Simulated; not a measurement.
## Single-point calculation of GdTl3

The run: single-point calculation of GdTl3 (4 atoms in the cell). Method and program: DFT LDA+U, scalar-relativistic, plane waves, PAW, Ueff = 6 eV on Gd f.

The run did not end well. It belongs to a series of runs on one base structure; here: flat spin spiral, q = 0.25 X.

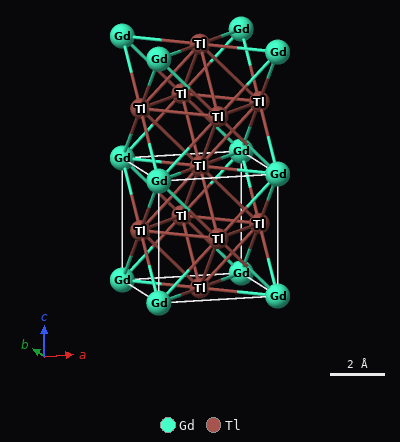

Figure 1. The structure (ball-and-stick view of the cell of the calculation, repeated 1 × 1 × 2, seen slightly off an axis). An atom can appear more than once, as a periodic image. Near neighbours in the periodic cell (some may lie outside the picture): Gd has 12 Tl at 3.32 Å; Tl has 4 Gd at 3.32 Å and 8 Tl at 3.32 Å.

### Input
```yaml
crystal:
  lattice:
    - [4.6899983482, 0.0, 0.0]
    - [0.0, 4.6899983482, 0.0]
    - [0.0, 0.0, 4.6899983482]
  atoms:
    - { symbol: Gd, position: [0.0, 0.0, 0.0], spin: 7.87, spin_axis: [1.0, 0.0, 0.0] }
    - { symbol: Tl, position: [0.0, 0.5, 0.5] }
    - { symbol: Tl, position: [0.5, 0.5, 0.0] }
    - { symbol: Tl, position: [0.5, 0.0, 0.5] }
basis:
  ecutwfc: 420
  ecutrho_ratio: 4
kpoints:
  mp_grid: { grid: [6, 6, 6] }
hamiltonian:
  xc: lda
  hubbard: { sites: [{ species: Gd, l: f, u_eff: 6.0 }] }
scf:
  occupations: { method: gaussian, width: 0.05 }
  lower_state_search: "off"
output:
  forces: true
  stress: false
  eigenvalues: true
  populations: true
  hubbard: { sites: [{ species: Gd, l: f }] }
magnetization:
  noncollinear: true
  spin_orbit: false
  spin_spiral: { q: [0.0, 0.125, 0.0] }
```

Machine: 4 threads of Arm Neoverse V1, 24 GiB of memory available, shared host.

Launch command:
```bash
dft run input.yaml --threads 4 --pin off --max-ram 9216MiB --backend cpu --events-out ev --progress --plain --runs-dir out
```

### What the program printed
```
Warning: magnetization.spin_spiral: disabling space-group detection — beside a Hubbard shell, its report or a lock it is not worked out which of the operations that keep the spiral keep those too, and one that does not would average them into another order's, and files of the run's orbitals state none, so no spatial operation reduces the k-mesh or symmetrises the density; of a planar spiral with no Hubbard correction or report and no files of its own orbitals, on a mesh that holds points beside their negatives, k and −k, whose spinors are each other's conjugates with the components exchanged, are solved as one point, and the moment along z is held at nought; crystal.symmetry.detect: false solves the whole mesh
Gd: projections on atomic orbitals take those of the free atom [Kr 4d10] 4f7 5s2 5p6 5d1 6s2, of charge +0.00 (hamiltonian.pseudopotentials.projection_atoms); the dataset's partial waves leave at most 2.5e-4 of an orbital's norm unspanned inside its sphere
Tl: projections on atomic orbitals take those of the free atom [Xe 4f14] 5d10 6s2 6p1, of charge +0.00 (hamiltonian.pseudopotentials.projection_atoms); the dataset's partial waves leave at most 3.0e-5 of an orbital's norm unspanned inside its sphere
Engine: dft, aarch64-unknown-linux-gnu
Pseudopotentials: kind: paw
Pseudopotential: Gd, paw, valence charge 18, recommended cutoff 420 eV (normal), Gd.paw
Pseudopotential: Tl, paw, valence charge 13, recommended cutoff 420 eV (normal), Tl.paw
Functional definition: SPW92
  exchange = slater_x
  correlation = pw_c
Crystal: 4 atoms, lattice volume = 103.162 Å³
Basis set: ecut = 420 eV, 2007 PW (Γ)
Bands: 70, of which v1, the nominal top of the filled ones, is band 57 counted from 1 (56 counted from 0)
Symmetry: 1 space group operations
k-points: 216
Spin spiral: q = (0, 0.125, 0) of the reciprocal vectors; moments are told in the frame that turns with it, a site's in that at the site
Non-local potential: Gd, projectors of the file, l = 0: 3, l = 1: 2, l = 2: 2, l = 3: 3
Non-local potential: Tl, projectors of the file, l = 0: 2, l = 1: 2, l = 2: 2, l = 3: 1
PAW form: soft (Blöchl's): semilocal exchange-correlation on the pseudo side does not see the compensation charge
PAW frozen core: Gd, regenerated for the run's functional, and the local potential with it (the file was generated under x = pbe(κ = 0.804, μ = 0.2195149727645171), c = pbe(β = 0.06672455060314922))
PAW frozen core: Tl, regenerated for the run's functional, and the local potential with it (the file was generated under x = pbe(κ = 0.804, μ = 0.2195149727645171), c = pbe(β = 0.06672455060314922))
PAW one-centre angular grid: Gd, 590 points (default); XC on 64 Gauss nodes
PAW one-centre angular grid: Tl, 590 points (default); XC on 64 Gauss nodes
Initial density: superposition of atomic densities (chi_scale 0.1, normalization cell)
Starting moments: Σ|m| = 7.87 μB on 1 of 4 sites
Initial wavefunctions: pseudopotential atomic-orbital guess
Functional: x = slater, c = lda
SCF iter   1: F=—  HF=-42565.986099 eV  |F-HF|=—  |Δ(HF+E_count)|=         —  Δρ=2.75e-1  dr2=1.85e0  dr2_m=1.79e1  ethr=3.10e-3  |M|=7.51e0 ∫|m|=7.69e0 μB  |m|>n=0.0e0 m-floor=0.0e0 τ_xc=3.7e-17  β_m=1.00  ⟨swp⟩=7.1  Hψ=61933  notcnv=0  defer=2
preconditioner: auto → Kerker (q_TF=auto, 2.471 Å⁻¹)  [metal: Δε(μ)=0.025 eV  Ē_g=12.149 eV  σ=0.050 eV  W_gap=0.27  n_scr=26 (ndim 8)  ℏωp=27.1 eV  f_vac=0.000  D(μ)=2.39/eV (n_scr^D=18)]
spin=Noncollinear: Kerker preconditioning applied to the charge; magnetization (m_x, m_y, m_z) channels mix plain (no charge-response kernel on spin).
SCF iter   2: F=—  HF=-42563.116634 eV  |F-HF|=—  |Δ(HF+E_count)|=    2.87e0  Δρ=2.72e-2  dr2=8.23e-1  dr2_m=1.07e-1  ethr=3.10e-3  |M|=7.29e0 ∫|m|=7.44e0 μB  |m|>n=2.1e-5 m-floor=0.0e0 τ_xc=1.8e-17  β_m=0.30  ⟨swp⟩=3.0  Hψ=32234  notcnv=0  defer=1477
SCF iter   3: F=—  HF=-42565.714862 eV  |F-HF|=—  |Δ(HF+E_count)|=    2.60e0  Δρ=1.92e-2  dr2=6.31e-2  dr2_m=9.32e-2  ethr=1.44e-3  |M|=7.27e0 ∫|m|=7.41e0 μB  |m|>n=0.0e0 m-floor=0.0e0 τ_xc=1.1e-17  β_m=0.30  ⟨swp⟩=3.4  Hψ=32269  notcnv=0  defer=1508
SCF iter   4: F=—  HF=-42566.831198 eV  |F-HF|=—  |Δ(HF+E_count)|=    1.12e0  Δρ=1.35e-2  dr2=1.75e-2  dr2_m=4.58e-2  ethr=1.11e-4  |M|=7.26e0 ∫|m|=7.39e0 μB  |m|>n=0.0e0 m-floor=0.0e0 τ_xc=7.1e-18  β_m=0.30  ⟨swp⟩=3.8  Hψ=32604  notcnv=0  defer=1578
SCF iter   5: F=—  HF=-42567.371025 eV  |F-HF|=—  |Δ(HF+E_count)|=   5.40e-1  Δρ=9.44e-3  dr2=3.70e-3  dr2_m=2.26e-2  ethr=3.08e-5  |M|=7.25e0 ∫|m|=7.37e0 μB  |m|>n=0.0e0 m-floor=0.0e0 τ_xc=4.7e-18  β_m=0.30  ⟨swp⟩=3.1  Hψ=36154  notcnv=0  defer=1578
SCF iter   6: F=—  HF=-42567.628382 eV  |F-HF|=—  |Δ(HF+E_count)|=   2.57e-1  Δρ=6.57e-3  dr2=1.95e-3  dr2_m=1.10e-2  ethr=6.49e-6  |M|=7.24e0 ∫|m|=7.36e0 μB  |m|>n=0.0e0 m-floor=0.0e0 τ_xc=3.5e-18  β_m=0.30  ⟨swp⟩=2.6  Hψ=28940  notcnv=0  defer=1578
Mixer restart at iter 6: flushing history
spin-set hold released at iteration 6 (site moments contracting): the magnetisation degrees of freedom join the quasi-Newton model from the next iteration; the mixer history was flushed
SCF iter   7: F=—  HF=-42567.757100 eV  |F-HF|=—  |Δ(HF+E_count)|=   1.29e-1  Δρ=4.51e-3  dr2=1.80e-3  dr2_m=5.20e-3  ethr=3.42e-6  |M|=7.23e0 ∫|m|=7.35e0 μB  |m|>n=0.0e0 m-floor=0.0e0 τ_xc=2.8e-18  β_m=0.65  ⟨swp⟩=2.6  Hψ=31739  notcnv=0  defer=1566
```

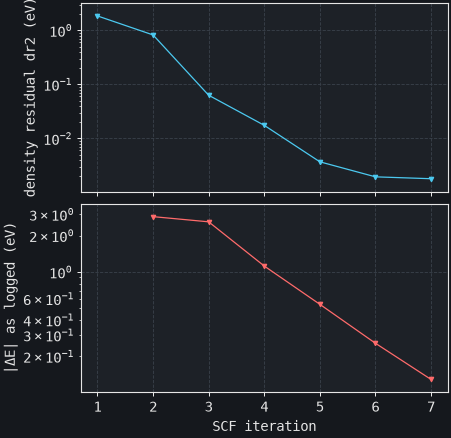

Figure 2. Convergence of the self-consistent field: density residual dr2 and size of the energy change against the SCF iteration. The run ended after 7 iterations.

```
Error: SIGTERM received: cancelled by the caller after 7 completed SCF iterations
```

### Outcome

```json
{"quantity": "outcome", "value": "stopped at the time limit"}
{"quantity": "space group (tolerance 0.01 Å)", "value": "Pm-3m (221)"}
{"quantity": "wall time", "value": "1.7 min (CPU time 6.7 min)"}
{"quantity": "peak memory", "value": "3.7 GiB"}
```

### What went wrong

The run was cut off by its time limit, so the output is incomplete.
